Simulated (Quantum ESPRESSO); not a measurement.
# O K ELNES/XANES of NiO (Fm-3m) from DFT, part 3 of 4

What does one-electron theory with a core hole give for the O K edge of NiO (Fm-3m)?

Quantum ESPRESSO 7.5; X-ray absorption near-edge structure, plane-wave PAW PBE+U, one-electron final states by a Lanczos continued fraction.

So far. Step 8 (Spectrum with FCH, O atom 3): Main maxima below 24 eV (height): 1.5 eV (1.50), 5.3 eV (2.28), 8.1 eV (3.41), 13.7 eV (0.93) and 23.8 eV (0.52).  Step 8 (Spectrum with FCH, O atom 3): The hole costs E(hole) − E(ground) = 525.81 eV, and the lowest empty level of the hole cell lies at 13.27 eV, which puts the zero at 539.08 eV. One term is added: -8.91 eV, since the hole is spin-paired here and a spin-polarised one costs that much less in the free atom (computed apart).

## 9. Another broadening

The final state's lifetime shortens with energy, so measured features broaden above the edge; the saved Lanczos coefficients are redrawn with a width that grows.

Contents of xspectra_plot.in:

```
&input_xspectra
   calculation='xanes_dipole', edge='K'
   prefix='x', outdir='tmp', xiabs=3, xe0=11.8526
   xonly_plot=.true., x_save_file='xanes.sav'
   xniter=3000, xcheck_conv=20, xerror=0.005
   xcoordcrys=.false., xepsilon(1)=1, xepsilon(2)=0, xepsilon(3)=0
/
&plot
   xnepoint=413, xemin=-10, xemax=45, terminator=.true., cut_occ_states=.true.
   gamma_mode='variable', gamma_energy(1)=4, gamma_energy(2)=25, gamma_value(1)=0.3, gamma_value(2)=2.5
/
&pseudos
   filecore='../O.wfc'
/
&cut_occ
   cut_desmooth=0.1, cut_stepl=0.05, cut_stepu=0.05, cut_ierror=1e-5
/
6 6 6 0 0 0
```

Started as:

```sh
OMP_NUM_THREADS=1 xspectra.x -in xspectra_plot.in > xspectra_plot.out
```

Output:

```text
     [... banner and references ...]
Reading input_file
     -------------------------------------------------------------------------

     calculation: xanes_dipole

     xonly_plot: TRUE
        => only the spectrum plot

     main plot parameters:
        cut_occ_states: TRUE
        gamma_mode:  variable
        -> first, constant up to point ( 4.00, 0.30) [eV]
        -> then, linear up to point (25.00, 2.50) [eV]
        -> finally, constant up to xemax
        xemin [eV]: -10.00
        xemax [eV]:  45.00
        xnepoint:  413
[...]
xemin [eV]: -10.00
        xemax [eV]:  45.00
        xnepoint:  413
        energy-dependent broadening parameter:
         -> first, constant up to point ( 4.00, 0.30) [eV]
         -> then, linear up to point (25.00, 2.50) [eV]
         -> finally, constant up to xemax
        Core level energy [eV]:  -543.1
         (from electron binding energy of neutral atoms in X-ray data booklet)

     Cross-section successfully written in xanes.dat

     -------------------------------------------------------------------------
                                END JOB XSpectra
     -------------------------------------------------------------------------
[key lines of the parts left out:]
Fermi level [eV]:  10.4330
```

Run time: 7.4 s. Hardware: 1 MPI rank of Arm Neoverse N1, shared host; peak memory 0.06 GiB.

With a Lorentzian half width 0.3 eV up to 4 eV, rising linearly to 2.5 eV at 25 eV (counted from xe0, 1.4 eV below the zero used here), the maxima are 1.5 eV (1.78), 5.3 eV (2.04), 7.9 eV (2.32) and 13.5 eV (0.70).

## 10. Another broadening

The saved Lanczos coefficients are redrawn with another constant width, to see how the features depend on it.

Edit xspectra_plot.in of step 9 so:

```diff
@@ -9,3 +9,3 @@
    xnepoint=413, xemin=-10, xemax=45, terminator=.true., cut_occ_states=.true.
-   gamma_mode='variable', gamma_energy(1)=4, gamma_energy(2)=25, gamma_value(1)=0.3, gamma_value(2)=2.5
+   xgamma=2
 /
```

Output:

```text
     [... banner and references ...]
Reading input_file
     -------------------------------------------------------------------------

     calculation: xanes_dipole

     xonly_plot: TRUE
        => only the spectrum plot

     main plot parameters:
        cut_occ_states: TRUE
        gamma_mode:  constant
        -> using xgamma [eV]:  2.00
        xemin [eV]: -10.00
        xemax [eV]:  45.00
        xnepoint:  413
        xe0 [eV]:  11.852600 (energy zero read in input file)

     WARNING: variable ef_r is obsolete

[...]
Using the following parameters:
        xe0 [eV]:   11.8526
        the occupied states are elimintate from the spectrum
        xemin [eV]: -10.00
        xemax [eV]:  45.00
        xnepoint:  413
        constant broadening parameter [eV]:    2.000
        Core level energy [eV]:  -543.1
         (from electron binding energy of neutral atoms in X-ray data booklet)

     Cross-section successfully written in xanes.dat

     -------------------------------------------------------------------------
                                END JOB XSpectra
     -------------------------------------------------------------------------
[key lines of the parts left out:]
Fermi level [eV]:  10.4330
```

Elapsed: 7.4 s, on 1 MPI rank; peak memory 0.06 GiB.

With a Lorentzian half width 2 eV, the maxima are 7.7 eV (1.77).

## 11. Supercell with XCH, O atom 3

The holes are 5.9 Å apart. The excited electron is kept in the cell, where it fills the lowest empty states and screens the hole.

Changed against the first core-hole run: core hole to XCH.

Contents of scf.in:

```
&control
   calculation='scf', prefix='x', pseudo_dir='../pp', outdir='tmp', tprnfor=.true.
/
&system
   ibrav=0, nat=16, ntyp=4, nbnd=80
   ecutwfc=50, ecutrho=360
   occupations='smearing', smearing='gaussian', degauss=0.003
   nspin=2
   starting_magnetization(1)=0.20
   starting_magnetization(2)=-0.20
/
&electrons
   conv_thr=1.6e-07, electron_maxstep=120
   mixing_beta=0.3, mixing_mode='local-TF'
/
ATOMIC_SPECIES
Ni 1.0 Ni.pbe-n-kjpaw.UPF
Ni2 1.0 Ni.pbe-n-kjpaw.UPF
Oh 1.0 O.pbe-n-kjpaw-1sch.UPF
O 1.0 O.pbe-n-kjpaw.UPF
CELL_PARAMETERS angstrom
  -4.17180328 4.17180328 0.00000000
  -4.17180328 -4.17180328 0.00000000
  4.17180328 0.00000000 4.17180328
ATOMIC_POSITIONS crystal
Ni   0.00000000 0.00000000 0.00000000
Ni   0.50000000 0.00000000 0.00000000
Ni   0.50000000 0.50000000 0.50000000
Ni   0.00000000 0.50000000 0.50000000
Ni2  0.50000000 0.50000000 0.00000000
Ni2  0.00000000 0.50000000 0.00000000
Ni2  0.00000000 0.00000000 0.50000000
Ni2  0.50000000 0.00000000 0.50000000
Oh   0.25000000 0.75000000 0.50000000
O    0.75000000 0.75000000 0.50000000
O    0.75000000 0.25000000 0.00000000
O    0.25000000 0.25000000 0.00000000
O    0.75000000 0.25000000 0.50000000
O    0.25000000 0.25000000 0.50000000
O    0.25000000 0.75000000 0.00000000
O    0.75000000 0.75000000 0.00000000
K_POINTS automatic
4 4 4 0 0 0
HUBBARD (ortho-atomic)
U Ni-3d 7
U Ni2-3d 7
```

Started as:

```sh
OMP_NUM_THREADS=1 mpirun --oversubscribe --bind-to none -np 8 pw.x -nk 8 -in scf.in > scf.out
```

Output:

```text
     [... banner and references ...]
[banner, memory and clock lines left out]
using ibrav=0 with symmetry is DISCOURAGED, use correct ibrav instead

     G-vector sticks info

     bravais-lattice index     =            0
     lattice parameter (alat)  =      11.1490  a.u.
     unit-cell volume          =     979.9368 (a.u.)^3
     number of atoms/cell      =           16
     number of atomic types    =            4
     number of electrons       =       129.00
     number of Kohn-Sham states=           80
     kinetic-energy cutoff     =      50.0000  Ry
     charge density cutoff     =     360.0000  Ry
     scf convergence threshold =      1.6E-07
     mixing beta               =       0.3000
     number of iterations used =            8  local-TF  mixing
     Exchange-correlation= SLA  PW   PBX  PBC
                           (   1   4   3   4   0   0   0)
     Hubbard projectors: ortho-atomic
     Hubbard parameters of DFT+U (Dudarev formulation) in eV:
     U(Ni-3d) =  7.0000
     U(Ni2-3d) =  7.0000

     Internal variables: lda_plus_u =T, lda_plus_u_kind = 0

     Internal variables: orbital_resolved =F, hub_pot_fix =F, apply_U = F

     celldm(1)=  11.149045  celldm(2)=   0.000000  celldm(3)=   0.000000
     celldm(4)=   0.000000  celldm(5)=   0.000000  celldm(6)=   0.000000

     crystal axes: (cart. coord. in units of alat)
               a(1) = (  -0.707107   0.707107   0.000000 )
               a(2) = (  -0.707107  -0.707107   0.000000 )
               a(3) = (   0.707107   0.000000   0.707107 )

     reciprocal axes: (cart. coord. in units 2 pi/alat)
[...]
k = 0.0000 0.0000 0.0000 (  5817 PWs)   bands (ev):

   -11.5224  -7.7322  -6.5299  -6.5299  -6.4905  -6.4902  -6.4902  -6.3836
     1.9819   1.9819   1.9948   3.0758   3.7453   3.7453   3.8321   4.0416
     4.0416   4.2732   4.4892   4.4892   4.9493   4.9493   4.9731   5.0750
[...]
13.2447  14.5092  14.5092  14.6743  15.3187  15.3187  15.6062  15.6633
    15.6633  16.9769  17.5274  17.5299  17.5299  18.1049  18.1049  18.1290

     [... bands of 25 further k-points ...]

     the Fermi energy is    14.0973 ev

!    total energy              =   -1827.80467203 Ry
     total all-electron energy =    -25495.994166 Ry
     estimated scf accuracy    <       0.00000013 Ry
     smearing contrib. (-TS)   =      -0.00067577 Ry
     internal energy E=F+TS    =   -1827.80399626 Ry

     The total energy is F=E-TS. E is the sum of the following terms:
     one-electron contribution =    -127.80411307 Ry
     hartree contribution      =     223.50819873 Ry
     xc contribution           =    -396.60857985 Ry
     ewald contribution        =    -775.48398973 Ry
     Hubbard energy            =       0.65872937 Ry
     one-center paw contrib.   =    -752.07424170 Ry

     total magnetization       =     0.00 Bohr mag/cell
     absolute magnetization    =    13.89 Bohr mag/cell

     convergence has been achieved in  27 iterations

     Forces acting on atoms (cartesian axes, Ry/au):

     atom    1 type  1   force =     0.00022296    0.00022296    0.00022296
     atom    2 type  1   force =    -0.00159412   -0.00159412    0.05742956
     atom    3 type  1   force =    -0.00159412    0.05742956   -0.00159412
[...]
atom   15 type  4   force =     0.00001266    0.00000418    0.00001266
     atom   16 type  4   force =     0.00000418    0.00001266    0.00001266

     Total force =     0.140850     Total SCF correction =     0.000457

     XML data file, charge density, pseudopotentials, collected wavefunctions
```

It took 7.6 min on 8 MPI ranks; peak memory 0.3 GiB; 61 min of CPU time.

Energy with the hole: -346890.672 eV, cores included.

## 12. Spectrum with XCH, O atom 3

Changed against the first core-hole run: core hole to XCH.

Contents of xspectra.in:

```
&input_xspectra
   calculation='xanes_dipole', edge='K'
   prefix='x', outdir='tmp', xiabs=3, xe0=11.8075
   xonly_plot=.false., x_save_file='xanes.sav'
   xniter=3000, xcheck_conv=20, xerror=0.005
   xcoordcrys=.false., xepsilon(1)=1, xepsilon(2)=0, xepsilon(3)=0
/
&plot
   xnepoint=413, xemin=-10, xemax=45, terminator=.true., cut_occ_states=.true.
   xgamma=0.4
/
&pseudos
   filecore='../O.wfc'
/
&cut_occ
   cut_desmooth=0.1, cut_stepl=0.05, cut_stepu=0.05, cut_ierror=1e-5
/
6 6 6 0 0 0
```

Started as:

```sh
OMP_NUM_THREADS=1 mpirun --oversubscribe --bind-to none -np 8 xspectra.x -nk 8 -in xspectra.in > xspectra.out
```

Output:

```text
     [... banner and references ...]
Reading input_file

     calculation: xanes_dipole

     xepsilon  [cartesian coordinates]:   1.000000   0.000000   0.000000

     xonly_plot: FALSE
        => complete calculation: Lanczos + spectrum plot

     filecore (core-wavefunction file): ../O.wfc

     main plot parameters:
        cut_occ_states: TRUE
        gamma_mode:  constant
        -> using xgamma [eV]:  0.40
        xemin [eV]: -10.00
        xemax [eV]:  45.00
        xnepoint:  413
        xe0 [eV]:  11.807500 (energy zero read in input file)

[...]
Results of STEP 1 successfully written in x_save_file
     x_save_file name:
     ->  xanes.sav
     x_save_file version:  2

     ... End STEP 1 ...

     ... Begin STEP 2 ...

     The spectrum is calculated using the following parameters:
        xe0 [eV]:   11.8075
        the occupied states are elimintate from the spectrum
        xemin [eV]: -10.00
        xemax [eV]:  45.00
        xnepoint:  413
        constant broadening parameter [eV]:    0.400
        Core level energy [eV]:  -543.1
         (from electron binding energy of neutral atoms in X-ray data booklet)

     Cross-section successfully written in xanes.dat

     ... End STEP 2 ...

                                END JOB XSpectra
```

Elapsed: 11 min, on 8 MPI ranks; peak memory 0.19 GiB; 85 min of CPU time.

| E (eV) | first run | this run |
| --- | --- | --- |
| -2.0 | 0.05 | 0.06 |
| -1.0 | 0.08 | 0.10 |
| 0.0 | 0.17 | 0.25 |
| 1.0 | 0.74 | 1.38 |
| 2.0 | 0.99 | 0.77 |
| 3.0 | 0.71 | 0.68 |
| 4.0 | 1.26 | 1.18 |
| 5.0 | 2.08 | 1.86 |
| 6.0 | 1.70 | 1.71 |
| 7.0 | 1.67 | 1.70 |
| 8.0 | 3.34 | 3.27 |
| 9.0 | 1.67 | 1.75 |
| 10.0 | 1.13 | 1.13 |
| 11.0 | 0.52 | 0.53 |
| 12.0 | 0.34 | 0.36 |
| 13.0 | 0.64 | 0.64 |
| 14.0 | 0.81 | 0.85 |
| 15.0 | 0.70 | 0.72 |
| 16.0 | 0.45 | 0.46 |
| 17.0 | 0.40 | 0.40 |
| 18.0 | 0.33 | 0.33 |
| 19.0 | 0.26 | 0.26 |
| 20.0 | 0.24 | 0.24 |
| 21.0 | 0.26 | 0.27 |
| 22.0 | 0.37 | 0.37 |
| 23.0 | 0.46 | 0.46 |
| 24.0 | 0.50 | 0.49 |
| 25.0 | 0.42 | 0.41 |
| 26.0 | 0.51 | 0.48 |
| 27.0 | 0.87 | 0.81 |
| 28.0 | 1.65 | 1.59 |
| 29.0 | 2.11 | 2.15 |
| 30.0 | 1.83 | 1.89 |
| 31.0 | 0.74 | 0.77 |
| 32.0 | 0.36 | 0.37 |

Against the first run the r.m.s. difference is 11 %. The highest intensity below 16 eV goes from 8.1 eV (3.41) to 8.2 eV (3.38).

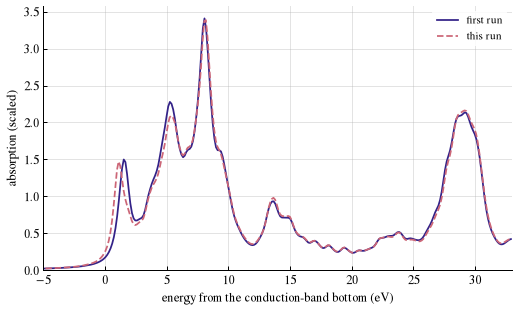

The effect of the change (core hole to XCH).

The photon energy of the zero moves by +0.92 eV.

## 13. The atom with a core hole

The transition-state run needs a data set with half a core electron removed.

Contents of O.pbe-n-kjpaw-1shch.ld1.in:

```
&input
   title='O', zed=8., rel=1, iswitch=3, dft='PBE',
   config='1s1.5 2s2 2p4.5'
/
&inputp
   file_pseudopw='O.pbe-n-kjpaw-1shch.UPF', author='',
   lpaw=.true.,
   pseudotype=3,
   lloc=-1,
   rcloc=1.1,
   which_augfun='PSQ',
   rmatch_augfun_nc=.true.,
   nlcc=.true.,
   new_core_ps=.true.,
   rcore=0.7,
   tm=.true.,
   zval=6.5,
   lgipaw_reconstruction=.true., use_paw_as_gipaw=.true.
/
4
2S  1  0  2.00  0.00  1.00  1.30  0.0
2S  1  0  0.00  1.00  1.00  1.30  0.0
2P  2  1  4.50  0.00  0.90  1.35  0.0
2P  2  1  0.00  0.05  0.90  1.35  0.0
```

Started as:

```sh
ld1.x < O.pbe-n-kjpaw-1shch.ld1.in > O.pbe-n-kjpaw-1shch.ld1.out
```

Output:

```text
     [... banner and references ...]
PAW data will be used for GIPAW calculation
     --------------------------- All-electron run ----------------------------

     O
     scalar relativistic calculation

     atomic number is  8.00
     dft =PBE   lsd =0 sic =0 latt =0  beta=0.20 tr2=1.0E-14
     Exchange-correlation= PBE
                           (   1   4   3   4   0   0   0)
     mesh =1095 r(mesh) =  99.04343 a.u. xmin = -7.00 dx = 0.01250
     1 Ry =  13.60569312 eV, c = 137.03599908

     n l     nl                  e(Ry)          e(Ha)          e(eV)
[...]
2 1     2P   1( 4.50)       -0.75668       -0.75668        0.00001

     eps = 8.5E-17  iter =  4

     Etot =    -130.878304 Ry,     -65.439152 Ha,   -1780.690039 eV
     Etotps =   -45.756852 Ry,     -22.878426 Ha,    -622.553681 eV

     Ekin =      40.354315 Ry,      20.177157 Ha,     549.048422 eV
     Encl =    -105.313908 Ry,     -52.656954 Ha,   -1432.868718 eV
     Ehrt =      34.105903 Ry,      17.052952 Ha,     464.034451 eV
     Ecxc =     -14.903161 Ry,      -7.451581 Ha,    -202.767836 eV
     (Ecc =      -0.146505 Ry,      -0.073252 Ha,      -1.993299 eV)

     ---------------------- End of pseudopotential test ----------------------
```

Run time: 0.73 s. Hardware: 1 MPI rank; peak memory 0.12 GiB.

## 14. Supercell with HCH, O atom 3

The holes are 5.9 Å apart. Half a hole is Slater's transition state, a compromise that weakens the attraction.

Changed against the first core-hole run: core hole from full to half.

Edit scf.in of step 11 so:

```diff
@@ -4,5 +4,6 @@
 &system
-   ibrav=0, nat=16, ntyp=4, nbnd=80
+   ibrav=0, nat=16, ntyp=4, nbnd=79
    ecutwfc=50, ecutrho=360
    occupations='smearing', smearing='gaussian', degauss=0.003
+   tot_charge=0.5
    nspin=2
@@ -18,3 +19,3 @@
 Ni2 1.0 Ni.pbe-n-kjpaw.UPF
-Oh 1.0 O.pbe-n-kjpaw-1sch.UPF
+Oh 1.0 O.pbe-n-kjpaw-1shch.UPF
 O 1.0 O.pbe-n-kjpaw.UPF
```

Started as:

```sh
OMP_NUM_THREADS=1 mpirun --oversubscribe --bind-to none -np 8 pw.x -nk 8 -in scf.in > scf.out
```

Output:

```text
     [... banner and references ...]
[banner, memory and clock lines left out]
using ibrav=0 with symmetry is DISCOURAGED, use correct ibrav instead

     G-vector sticks info

     bravais-lattice index     =            0
     lattice parameter (alat)  =      11.1490  a.u.
     unit-cell volume          =     979.9368 (a.u.)^3
     number of atoms/cell      =           16
     number of atomic types    =            4
     number of electrons       =       128.00
     number of Kohn-Sham states=           79
     kinetic-energy cutoff     =      50.0000  Ry
     charge density cutoff     =     360.0000  Ry
     scf convergence threshold =      1.6E-07
     mixing beta               =       0.3000
     number of iterations used =            8  local-TF  mixing
     Exchange-correlation= SLA  PW   PBX  PBC
                           (   1   4   3   4   0   0   0)
     Hubbard projectors: ortho-atomic
     Hubbard parameters of DFT+U (Dudarev formulation) in eV:
     U(Ni-3d) =  7.0000
     U(Ni2-3d) =  7.0000

     Internal variables: lda_plus_u =T, lda_plus_u_kind = 0

     Internal variables: orbital_resolved =F, hub_pot_fix =F, apply_U = F

     celldm(1)=  11.149045  celldm(2)=   0.000000  celldm(3)=   0.000000
     celldm(4)=   0.000000  celldm(5)=   0.000000  celldm(6)=   0.000000

     crystal axes: (cart. coord. in units of alat)
               a(1) = (  -0.707107   0.707107   0.000000 )
               a(2) = (  -0.707107  -0.707107   0.000000 )
               a(3) = (   0.707107   0.000000   0.707107 )

     reciprocal axes: (cart. coord. in units 2 pi/alat)
[...]
-9.1267  -7.6210  -6.5129  -6.5129  -6.4636  -6.4634  -6.4634  -6.4561
     2.7099   2.7099   2.7165   2.9662   3.6248   3.6248   3.8536   3.8979
     3.8979   3.9485   4.2683   4.2683   4.7315   4.7394   4.7394   5.0904
[...]
9.6505   9.6505   9.7479   9.7547   9.7547   9.7675   9.9620   9.9620
    13.4630  15.0124  15.0124  15.1829  15.2144  15.2144  15.2334  15.4938
    15.4938  17.2387  17.5703  17.5709  17.5709  18.0211  18.0211

     [... bands of 25 further k-points ...]

     the Fermi energy is    11.5925 ev

!    total energy              =   -1822.75928095 Ry
     total all-electron energy =    -25516.942606 Ry
     estimated scf accuracy    <       0.00000002 Ry
     smearing contrib. (-TS)   =      -0.00000000 Ry
     internal energy E=F+TS    =   -1822.75928095 Ry

     The total energy is F=E-TS. E is the sum of the following terms:
     one-electron contribution =    -122.48674417 Ry
     hartree contribution      =     219.07264795 Ry
     xc contribution           =    -394.78903168 Ry
     ewald contribution        =    -770.39418312 Ry
     Hubbard energy            =       0.52326980 Ry
     one-center paw contrib.   =    -754.68523973 Ry

     total magnetization       =    -0.00 Bohr mag/cell
     absolute magnetization    =    14.64 Bohr mag/cell

     convergence has been achieved in  26 iterations

     Forces acting on atoms (cartesian axes, Ry/au):

     atom    1 type  1   force =    -0.00006490   -0.00006490   -0.00006490
     atom    2 type  1   force =     0.00029397    0.00029397    0.02718056
     atom    3 type  1   force =     0.00029397    0.02718056    0.00029397
[...]
atom   15 type  4   force =     0.00000472    0.00000378    0.00000472
     atom   16 type  4   force =     0.00000378    0.00000472    0.00000472

     Total force =     0.066592     Total SCF correction =     0.000120

     XML data file, charge density, pseudopotentials, collected wavefunctions
```

It took 7.8 min on 8 MPI ranks; peak memory 0.3 GiB.

Energy with the hole: -347175.691 eV, cores included.

(Part 3 of 4 ends here.)

[Banner, clock and machine lines of the logs are left out without a mark of their own.]

[Logs are printed without paths, hosts, clocks, repeated set-up lines and the standing remarks that a program may print on its own settings, such as how far it seeks lower states.]

[Hosts, paths, dates, database ids (printed as entryN), source tags and the programs' standing remarks are cut or masked in the printed files.]

[Lists of maxima count a maximum above −3 eV only where it reaches 4 % of the highest in the window and stands out from its surroundings by 2 % of it (1.5 % where it reaches 55 %); shoulders and weaker maxima are passed over, and of the rest the first, up to two pre-edge ones and the few strongest are named.]
